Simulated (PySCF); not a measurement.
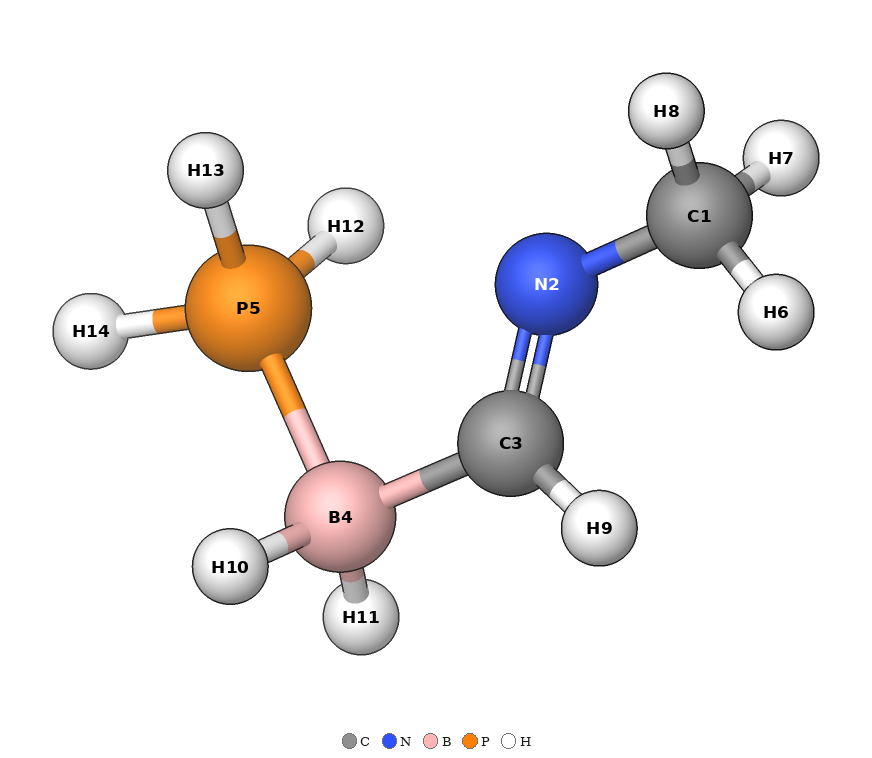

Computed geometry: PBE0-D3(BJ)/def2-SVP optimisation. No frequency run is at hand to confirm it as a minimum. Method: delta-SCF UKS B3LYP, pcX-2 on the ionised atom, pcseg-1 elsewhere, spin-free X2C (PySCF 2.14.0).

Give the core-electron binding energies (to vacuum; p and d levels without spin–orbit splitting) of C1 1s, N2 1s, C3 1s, B4 1s, P5 1s, P5 2p.

```
atom  level  binding energy (eV)
  C1     1s                291.2
  N2     1s                403.9
  C3     1s                290.7
  B4     1s                194.0
  P5     1s               2149.8
  P5     2p                138.0
```

Timing: the PySCF run behind this (14 atoms in its input) took 49 s on one thread of Arm Neoverse V1, with a peak memory of 0.62 GiB. The host was shared with other jobs.
